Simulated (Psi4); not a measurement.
# C3F6 (hexafluoropropylene) at wB97X/def2-TZVP (density fitting)

What is the vertical ionisation energy of C3F6 (hexafluoropropylene) at wB97X/def2-TZVP (density fitting)? 

The calculation is run with Psi4 1.11.

## 1. The molecule

C3F6 has 9 atoms, charge 0, and is taken as a singlet. SMILES: `FC(F)=C(F)C(F)(F)F`. Geometry: relaxed at PBE0-D4/def2-TZVP.

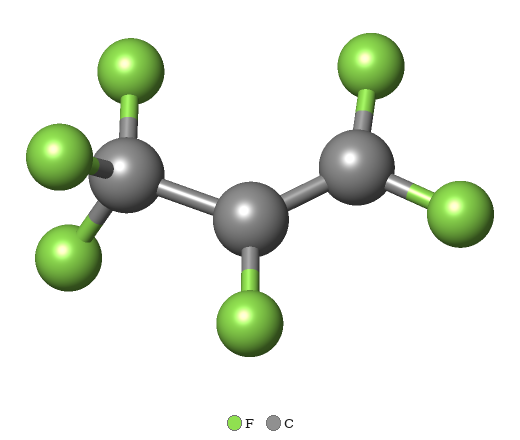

The structure, seen from a chosen angle (fluorine green, carbon grey).

## 2. Energy and forces at wB97X/def2-TZVP (density fitting)

Contents of run.py:

```python
import psi4

psi4.set_memory(2200000000)
psi4.set_num_threads(1)
psi4.set_output_file('psi4.out', False)

geom = psi4.geometry("""
0 1
F      2.023520    -0.271130     0.593250
C      1.311770    -0.079850    -0.478440
F      2.048190    -0.035240    -1.552840
C     -0.006940     0.057990    -0.514960
F     -0.607110     0.248910    -1.687470
C     -0.955770     0.025720     0.641250
F     -1.850240    -0.954150     0.485310
F     -1.637730     1.171760     0.718770
F     -0.325700    -0.164010     1.795120
units angstrom
symmetry c1
""")

psi4.set_options({
    'puream': True,
    'e_convergence': 1e-09,
    'd_convergence': 1e-08,
    'scf_type': 'df',
    'dft_radial_points': 99,
    'dft_spherical_points': 590,
})

energy_value, wavefunction = psi4.gradient('wb97x/def2-TZVP', molecule=geom, return_wfn=True)
psi4.oeprop(wavefunction, 'MULLIKEN_CHARGES', 'QUADRUPOLE', 'DIPOLE')
print('gradient / Eh bohr^-1')
print(energy_value.np.round(6))
print(f'energy = {wavefunction.energy():.10f} Eh')
for k, v in sorted(psi4.core.scalar_variables().items()):
    print(f'{k:45s} {v:18.10f}')
```

On the command line:

```console
$ python run.py
```

psi4.out:

```text
[...]
  Running in c1 symmetry.
[...]
  Nuclear repulsion =  512.614789638362709
[...]
  Multiplicity = 1
[...]
  Nalpha       = 36
  Nbeta        = 36
[...]
    Number of basis functions: 279
[...]
   @DF-RKS iter   1:  -713.34712335773202   -2.43775e-01   2.39772e-03 ADIIS/DIIS
[...]
   @DF-RKS iter  13:  -713.48799223074968   -3.63798e-12   2.07368e-09 DIIS
[...]
  @DF-RKS Final Energy:  -713.48799223074968
   => Energetics <=
    Nuclear Repulsion Energy =            512.6147896383627085
    One-Electron Energy =               -2008.6180762360888821
    Two-Electron Energy =                 839.7680246314617989
    DFT Exchange-Correlation Energy =     -57.2527302644853293
    Empirical Dispersion Energy =           0.0000000000000000
    VV10 Nonlocal Energy =                  0.0000000000000000
    Total Energy =                       -713.4879922307496827
[...]
  -Total Gradient:
     Atom            X                  Y                   Z
    ------   -----------------  -----------------  -----------------
       1       -0.002324788944     0.000602145294    -0.003329563785
       2        0.007243934210    -0.000772076858     0.000328377457
       3       -0.002172598624    -0.000109680123     0.002978866843
       4       -0.006749870266     0.000874900887    -0.001705289163
       5        0.002139580194    -0.000640108245     0.003832259922
       6        0.000370976992    -0.000154345780     0.001009919476
       7        0.001863221572     0.002328776520     0.000302289908
       8        0.001360953539    -0.002655455832    -0.000247449224
       9       -0.001756060152     0.000527262031    -0.003161905201
[...]
 Multipole Moments:
 ------------------------------------------------------------------------------------
     Multipole            Electronic (a.u.)      Nuclear  (a.u.)        Total (a.u.)
 ------------------------------------------------------------------------------------
 L = 1.  Multiply by 2.5417464519 to convert [e a0] to [Debye]
 Dipole X            :          0.1945424            0.2371042            0.4316466
 Dipole Y            :         -0.0398579            0.0026219           -0.0372359
 Dipole Z            :          0.1813898           -0.2391986           -0.0578088
 Magnitude           :                                                    0.4370894
 L = 2.  Multiply by 1.3450342976 to convert [e a0^2] to [Debye ang]
 Quadrupole XX       :       -569.6314004          534.3028293          -35.3285711
 Quadrupole XY       :         30.9597762          -30.8102196            0.1495566
[...]
```

Standard output:

```text
gradient / Eh bohr^-1
[[-0.002325  0.000602 -0.00333 ]
 [ 0.007244 -0.000772  0.000328]
 [-0.002173 -0.00011   0.002979]
 [-0.00675   0.000875 -0.001705]
 [ 0.00214  -0.00064   0.003832]
 [ 0.000371 -0.000154  0.00101 ]
 [ 0.001863  0.002329  0.000302]
 [ 0.001361 -0.002655 -0.000247]
 [-0.001756  0.000527 -0.003162]]
energy = -713.4879922307 Eh
CURRENT ENERGY                                   -713.4879922307
CURRENT REFERENCE ENERGY                         -713.4879922307
DD SOLVATION ENERGY                                 0.0000000000
DFT FUNCTIONAL TOTAL ENERGY                      -713.4879922307
DFT TOTAL ENERGY                                 -713.4879922307
DFT VV10 ENERGY                                     0.0000000000
DFT XC ENERGY                                     -57.2527302645
GRID ELECTRONS ALPHA                               35.9999999995
GRID ELECTRONS BETA                                35.9999999995
GRID ELECTRONS TOTAL                               71.9999999990
NUCLEAR REPULSION ENERGY                          512.6147896384
ONE-ELECTRON ENERGY                             -2008.6180762361
PCM POLARIZATION ENERGY                             0.0000000000
PE ENERGY                                           0.0000000000
SCF ITERATION ENERGY                             -713.4879922307
SCF ITERATIONS                                     13.0000000000
SCF TOTAL ENERGY                                 -713.4879922307
TWO-ELECTRON ENERGY                               839.7680246315
XC GRID RADIAL POINTS                              99.0000000000
XC GRID SPHERICAL POINTS                          590.0000000000
XC GRID TOTAL POINTS                           498616.0000000000
```

Run time: 62 s. Hardware: 1 thread of AMD EPYC 9R45 (Zen 5), shared host; peak memory 1.8 GiB.

## 3. The doublet cation at the same level

Contents of c3f6.dat:

```
memory 2200 MB

molecule {
  1 2
  F      2.023520    -0.271130     0.593250
  C      1.311770    -0.079850    -0.478440
  F      2.048190    -0.035240    -1.552840
  C     -0.006940     0.057990    -0.514960
  F     -0.607110     0.248910    -1.687470
  C     -0.955770     0.025720     0.641250
  F     -1.850240    -0.954150     0.485310
  F     -1.637730     1.171760     0.718770
  F     -0.325700    -0.164010     1.795120
  symmetry c1
  no_reorient
  no_com
}

set {
  reference uks
  puream true
  e_convergence 1e-09
  d_convergence 1e-08
  scf_type df
  dft_radial_points 99
  dft_spherical_points 590
  maxiter 100
}

gradient("wb97x/def2-TZVP")
print_variables()
```

On the command line:

```console
$ psi4 -n 1 c3f6.dat c3f6.out
```

c3f6.out:

```text
[...]
  Running in c1 symmetry.
[...]
  Nuclear repulsion =  512.614789638362709
[...]
  Multiplicity = 2
[...]
  Nalpha       = 36
  Nbeta        = 35
[...]
    Number of basis functions: 279
[...]
   @DF-UKS iter   1:  -712.94175450622538    1.61594e-01   2.36770e-03 ADIIS/DIIS
[...]
   @DF-UKS iter  15:  -713.09098339170328   -2.59206e-11   5.73310e-09 DIIS
[...]
   @S^2 Observed:                7.524900651E-01
[...]
  @DF-UKS Final Energy:  -713.09098339170328
   => Energetics <=
    Nuclear Repulsion Energy =            512.6147896383627085
    One-Electron Energy =               -1991.0962297920732453
    Two-Electron Energy =                 822.4003317864023757
    DFT Exchange-Correlation Energy =     -57.0098750243951358
    Empirical Dispersion Energy =           0.0000000000000000
    VV10 Nonlocal Energy =                  0.0000000000000000
    Total Energy =                       -713.0909833917032756
  UHF NO Occupations:
  HONO-2 :   34  A 1.9996878
  HONO-1 :   35  A 1.9996347
[...]
 Multipole Moments:
 ------------------------------------------------------------------------------------
     Multipole            Electronic (a.u.)      Nuclear  (a.u.)        Total (a.u.)
 ------------------------------------------------------------------------------------
 L = 1.  Multiply by 2.5417464519 to convert [e a0] to [Debye]
 Dipole X            :          3.2633629           -1.9790535            1.2843095
 Dipole Y            :         -0.0135022           -0.0218830           -0.0353853
 Dipole Z            :         -2.8492174            1.9962311           -0.8529863
 Magnitude           :                                                    1.5421701
[...]
  -Total Gradient:
     Atom            X                  Y                   Z
    ------   -----------------  -----------------  -----------------
       1        0.035187608225    -0.007344989253     0.033973044319
       2       -0.155322339942     0.015144139968     0.005548169676
       3        0.032995310765     0.000329059169    -0.033114750625
       4        0.108576825184    -0.017124672821     0.055276240937
       5       -0.031760788554     0.008111050090    -0.044099544338
       6        0.049531722600     0.000530980807    -0.050087616050
       7       -0.017165717757    -0.005239692217     0.009699346703
       8       -0.016004533632     0.006294601616     0.010947488352
       9       -0.006059751135    -0.000699291539     0.011864370807
[...]
```

Wall time 1.9 min (1 thread of AMD EPYC 9R45 (Zen 5), shared host); peak memory 1.8 GiB.

## 4. What came out

Level: wB97X/def2-TZVP (density fitting).

| quantity | value |
| --- | --- |
| singlet C3F6: total energy | -713.48799 Eh |
| singlet C3F6: dipole moment | 1.11 D |
| singlet C3F6: HOMO energy | -10.69 eV |
| singlet C3F6: LUMO energy | 1.87 eV |
| singlet C3F6: HOMO–LUMO gap | 12.57 eV |
| singlet C3F6: largest force on an atom | 0.375 eV/Å |
| doublet cation: total energy | -713.09098 Eh |
| doublet cation: HOMO energy (highest over α and β) | -19.16 eV |
| doublet cation: LUMO energy (lowest over α and β) | -10.89 eV |
| doublet cation: ⟨S²⟩ | 0.752 |
| doublet cation: largest force on an atom | 8.030 eV/Å |
| vertical ionisation energy (to the doublet cation) | 10.803 eV |

What this shows: Removing an electron at fixed nuclei costs 10.80 eV (1042 kJ/mol). The largest force (singlet C3F6) is 0.37 eV/Å: the shape isn't a stationary point for this species at this level. −ε(HOMO) before ionisation, 10.69 eV, is 0.11 eV below this ionisation energy. Mulliken charges (singlet C3F6) run from -0.17 on F5 to +0.50 on C6.
